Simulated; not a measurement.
## Nudged elastic band of Si₂H₅ClF₂ (part 2 of 2)

The same run, continued: Si₂H₅ClF₂; RKS PBE0-D4/6-31G*. It belongs to a series of runs on one base structure; here: band between the two ends.

Geometry of the input (Å):
```
Si 0.5172  -0.1300  0.0539
Si 0.2841  -0.1463  2.3771
H  -0.7293  -1.1345  2.8323
H  1.6103  -0.5188  2.9505
H  -0.0733  1.2147  2.8625
H  1.6799  0.6695  -0.4197
F  -0.7868  0.4502  -0.6856
F  0.7182  -1.6384  -0.4640
Cl -3.1571  0.6320  1.2225
H  -3.9441  0.6135  2.2373
```

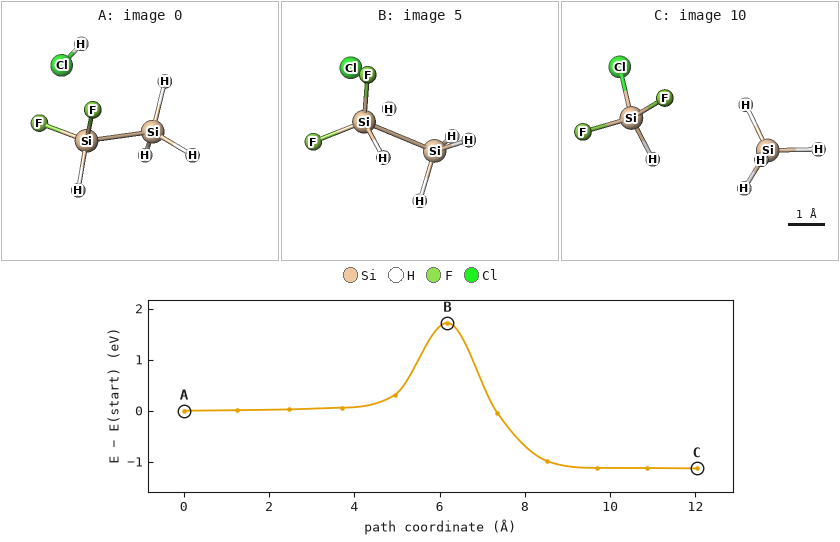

*Images of the last band (counted from 0; ball-and-stick, seen at a tilt) above the energy along the path; the line is a cubic interpolation that uses the forces.*

The highest image is number 5, 1.720 eV above the start and 2.851 eV above the end (the climbing image); the end lies 1.131 eV below the start. The path is 12.03 Å long. The band converged in 22 iterations.

```
Total energy: -33776.96211539 eV, -1241.2804628933 hartree
Atom 0 at    -0.226322     0.019037     0.138301 Å, force    -0.001950    -0.000159     0.001587 eV/Å
Atom 1 at    -0.111822     0.105437     2.665537 Å, force     0.001458     0.000333     0.000103 eV/Å
Atom 2 at    -1.176367    -0.155788     3.666876 Å, force    -0.001121    -0.000245     0.000094 eV/Å
Atom 3 at     0.997102    -0.873788     2.775061 Å, force     0.000109     0.000005    -0.000887 eV/Å
Atom 4 at     0.363837     1.509322     2.723084 Å, force    -0.000222     0.000720    -0.000463 eV/Å
Atom 5 at     1.193390     0.404214     0.363294 Å, force     0.000395     0.000222     0.000048 eV/Å
Atom 6 at    -0.800977     1.259668    -0.671499 Å, force     0.000518    -0.000260     0.000172 eV/Å
Atom 7 at    -0.095280    -1.375746    -0.611687 Å, force     0.000120    -0.000454    -0.000586 eV/Å
Atom 8 at    -2.669823    -0.627386     0.485940 Å, force     0.000820     0.000961    -0.000466 eV/Å
Atom 9 at    -1.354737    -0.253069     1.431893 Å, force    -0.000126    -0.001123     0.000398 eV/Å
Dipole moment:     0.683718     0.197693     0.647382 e Å
this run last wrote the band of iteration 22 to [file]
```

## The last band as extended XYZ (Å, eV, eV/Å)
```
10
Properties=species:S:1:pos:R:3:forces:R:3 image=0 energy=-33778.68220
Si    0.5172   -0.1300    0.0539   -0.0069  -0.0282  -0.0257
Si    0.2841   -0.1463    2.3771    0.0019   0.0127  -0.0107
H    -0.7293   -1.1345    2.8323   -0.0021  -0.0022  -0.0012
H     1.6103   -0.5188    2.9505   -0.0010  -0.0016  -0.0017
H    -0.0733    1.2147    2.8625    0.0009   0.0009   0.0084
H     1.6799    0.6695   -0.4197   -0.0169  -0.0038   0.0072
F    -0.7868    0.4502   -0.6856    0.0232  -0.0075   0.0160
F     0.7182   -1.6384   -0.4640    0.0016   0.0277   0.0076
Cl   -3.1571    0.6320    1.2225   -0.0083   0.0015   0.0115
H    -3.9441    0.6135    2.2373    0.0076   0.0006  -0.0114
10
Properties=species:S:1:pos:R:3:forces:R:3 image=1 energy=-33778.67264
Si    0.4691   -0.0732    0.1036   -0.0032   0.0006  -0.0007
Si    0.4087   -0.0135    2.4363    0.0032  -0.0005  -0.0019
H    -0.7610   -0.7432    2.9923    0.0012  -0.0047  -0.0005
H     1.6601   -0.6505    2.9394    0.0015   0.0020   0.0021
H     0.3846    1.4031    2.8966   -0.0041  -0.0016  -0.0005
H     1.7600    0.4039   -0.4612   -0.0005   0.0010   0.0009
F    -0.6868    0.8386   -0.5393   -0.0003  -0.0016  -0.0027
F     0.2379   -1.5763   -0.4120    0.0040  -0.0009   0.0004
Cl   -3.2502    0.4076    1.0680    0.0049   0.0022  -0.0003
H    -4.1035    0.0154    1.9430   -0.0069   0.0035   0.0032
10
Properties=species:S:1:pos:R:3:forces:R:3 image=2 energy=-33778.65787
Si    0.4056    0.0233    0.1476   -0.0026  -0.0004  -0.0005
Si    0.4174    0.1520    2.4779    0.0030  -0.0001  -0.0001
H    -0.8990   -0.1974    3.0747    0.0038  -0.0037   0.0025
H     1.4489   -0.7921    2.9954    0.0064   0.0028  -0.0006
H     0.7944    1.5334    2.8902   -0.0001   0.0015  -0.0011
H     1.7452    0.2639   -0.4534    0.0001   0.0014  -0.0005
F    -0.5957    1.1061   -0.4870    0.0000  -0.0030   0.0008
F    -0.0810   -1.4312   -0.3253    0.0042  -0.0020   0.0015
Cl   -3.2924    0.0414    0.8672    0.0077   0.0100   0.0017
H    -3.8244   -0.6875    1.7797   -0.0226  -0.0064  -0.0037
10
Properties=species:S:1:pos:R:3:forces:R:3 image=3 energy=-33778.62457
Si    0.4005    0.0988    0.1453   -0.0002  -0.0036   0.0006
Si    0.2924    0.1768    2.4771    0.0033   0.0002  -0.0046
H    -1.0961   -0.0826    2.9625   -0.0006   0.0000  -0.0028
H     1.1886   -0.8608    3.0575    0.0008   0.0005   0.0012
H     0.7142    1.5195    2.9616    0.0006   0.0013   0.0036
H     1.7691    0.3066   -0.3948    0.0027   0.0022  -0.0031
F    -0.5520    1.2269   -0.4777    0.0036   0.0001   0.0010
F    -0.1183   -1.3305   -0.3625    0.0019   0.0011   0.0004
Cl   -3.6071   -0.5480    0.7724   -0.0035  -0.0009   0.0006
H    -2.8725   -0.4948    1.8255   -0.0087  -0.0009   0.0031
10
Properties=species:S:1:pos:R:3:forces:R:3 image=4 energy=-33778.37636
Si    0.1432    0.0987    0.2009    0.1738   0.0405   0.0267
Si    0.0757    0.1388    2.5486    0.0654   0.0142  -0.0472
H    -1.1680   -0.1306    3.3283   -0.0198  -0.0084  -0.1581
H     1.1017   -0.8693    2.9265    0.0440   0.0162   0.0789
H     0.5511    1.5107    2.8705    0.0456   0.0082   0.0787
H     1.5600    0.4229   -0.0630    0.1659   0.0338  -0.1678
F    -0.7676    1.2031   -0.5151    0.0182  -0.0236   0.0690
F    -0.1780   -1.3261   -0.4540    0.0061   0.0340   0.0677
Cl   -3.1325   -0.6511    0.7196   -0.1869  -0.0416   0.0764
H    -2.0665   -0.3852    1.4047   -0.3124  -0.0732  -0.0244
10
Properties=species:S:1:pos:R:3:forces:R:3 image=6 energy=-33778.72027
Si   -0.4680   -0.0358   -0.2051   -0.2892  -0.0731  -0.3841
Si   -0.1688    0.0731    2.9421   -0.0553  -0.0112   0.2807
H    -1.0764   -0.1280    4.0858    0.1447   0.0400   0.4724
H     0.9291   -0.9250    2.8590   -0.0224   0.0089   0.0864
H     0.3737    1.4522    2.8346   -0.0156  -0.0141   0.0877
H     0.7847    0.2698    0.5365   -0.4625  -0.1085   0.1638
F    -0.6552    1.3153   -1.0266    0.0912   0.0162  -0.3988
F    -0.0246   -1.3451   -0.9952    0.0930   0.0168  -0.4005
Cl   -2.4821   -0.5100    0.1257    0.2124   0.0451  -0.3499
H    -1.0933   -0.1546    1.8100    0.3037   0.0800   0.4422
10
Properties=species:S:1:pos:R:3:forces:R:3 image=7 energy=-33779.66737
Si   -0.4666   -0.0256   -0.5779    0.0035  -0.0025  -0.1228
Si   -0.2074    0.0470    3.2113   -0.0044   0.0002   0.0842
H    -0.8286   -0.0571    4.5527    0.0892   0.0170   0.1539
H     0.8332   -1.0002    3.0167   -0.0087   0.0015   0.0473
H     0.4128    1.3853    3.0068   -0.0066  -0.0036   0.0481
H     0.4408    0.1418    0.5629   -0.1172  -0.0203   0.0046
F    -0.4231    1.3056   -1.4442    0.0415  -0.0130  -0.1325
F     0.0454   -1.2591   -1.4384    0.0353   0.0253  -0.1360
Cl   -2.4157   -0.3813   -0.1274    0.0245   0.0037  -0.0720
H    -1.2719   -0.1445    2.2043   -0.0571  -0.0082   0.1252
10
Properties=species:S:1:pos:R:3:forces:R:3 image=8 energy=-33779.80381
Si   -0.4245    0.0396   -0.8138    0.0033   0.0082  -0.0166
Si   -0.2525   -0.0343    3.4286   -0.0031   0.0013  -0.0042
H    -0.4169   -0.0873    4.9052    0.0041   0.0001   0.0061
H     0.7899   -1.0084    3.0041    0.0017  -0.0023  -0.0013
H     0.1684    1.3334    3.0187   -0.0029   0.0027   0.0000
H     0.3957    0.1872    0.3937    0.0030   0.0006   0.0014
F    -0.1353    1.2381   -1.8174   -0.0001  -0.0086   0.0075
F    -0.0661   -1.3193   -1.5562   -0.0013  -0.0002  -0.0019
Cl   -2.4011    0.0353   -0.3604    0.0009   0.0007  -0.0003
H    -1.5386   -0.3725    2.7643   -0.0055  -0.0025   0.0091
10
Properties=species:S:1:pos:R:3:forces:R:3 image=9 energy=-33779.80492
Si   -0.4699    0.1427   -0.7579    0.0004  -0.0015   0.0000
Si   -0.2060   -0.1476    3.3764    0.0005  -0.0003   0.0001
H    -0.4707   -0.3702    4.8224    0.0003  -0.0018  -0.0005
H     0.9279   -1.0042    2.9345    0.0010   0.0019  -0.0012
H     0.1408    1.2807    3.1421   -0.0019   0.0003   0.0010
H     0.3437    0.6276    0.3634   -0.0002   0.0011  -0.0005
F     0.0033    0.8349   -2.1079    0.0009  -0.0012  -0.0018
F    -0.3019   -1.4280   -0.9291   -0.0015   0.0003   0.0038
Cl   -2.4308    0.5686   -0.4616    0.0003   0.0026  -0.0001
H    -1.4174   -0.4927    2.5845    0.0003  -0.0013  -0.0009
10
Properties=species:S:1:pos:R:3:forces:R:3 image=10 energy=-33779.81356
Si   -0.5470    0.2598   -0.6749   -0.0035   0.0107   0.0226
Si   -0.1328   -0.2555    3.3075   -0.0038  -0.0032  -0.0050
H    -0.3579   -0.5548    4.7463   -0.0006   0.0011   0.0044
H     0.9043   -1.1672    2.7566   -0.0006  -0.0021  -0.0002
H     0.3239    1.1534    3.1562    0.0029   0.0009  -0.0012
H     0.0641    1.1344    0.3340   -0.0009   0.0014  -0.0027
F     0.1713    0.4618   -2.0778    0.0042  -0.0003  -0.0136
F    -0.3794   -1.2641   -0.2581    0.0000  -0.0052  -0.0029
Cl   -2.5223    0.6764   -0.8789    0.0001  -0.0045  -0.0046
H    -1.4052   -0.4323    2.5560    0.0023   0.0011   0.0034
```

## Key numbers

| quantity | value |
| --- | --- |
| outcome | converged |
| highest image above the start | 1.720 eV |
| highest image above the end | 2.852 eV |
| wall time | 8.1 min (CPU time 15 min) |
| peak memory | 0.22 GiB |

Whether the highest image is a saddle point, and of what order, was not checked.
